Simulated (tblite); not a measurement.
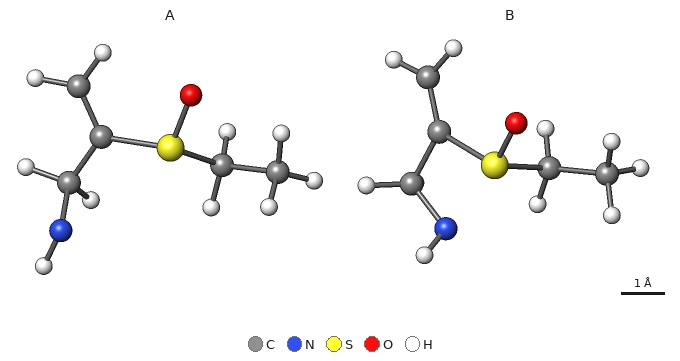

Two geometries of C₅H₁₀NOS (multiplicity 2), drawn at one scale. One is the start of a relaxation, the other its converged end. The picture is a ball-and-stick view, seen at a tilt.

Level of theory: GFN2-xTB geometry optimisation, gas phase (tblite). 

Which of the two is the end point?

Structure B is the relaxed one. Over 148 geometry steps the energy falls by 108.4 kJ/mol. An H atom moves most after the best rigid fit: 1.22 Å. By element the largest moves are H 1.22 Å, N 1.15 Å, O 0.87 Å, S 0.59 Å, C 0.47 Å. Among the contacts that change: N–S 3.270 → 2.156 Å, C–S 1.797 → 1.856 Å, H–N 1.061 → 1.012 Å, C–H 1.130 → 1.084 Å. Among the angles between lasting bonds that change: C–C–S 122.2° → 99.4°, C–S–C 114.0° → 97.6°, C–C–C 120.5° → 134.0°. Groups turn about C–N by about 75°, C–C by about 55°.

Cost: the GFN2-xTB geometry optimisation behind this (18 atoms in its input) took 1.2 s of wall time on one thread of Arm Neoverse V1, with a peak memory of 0.18 GiB. The host was shared with other jobs, which can slow a run.
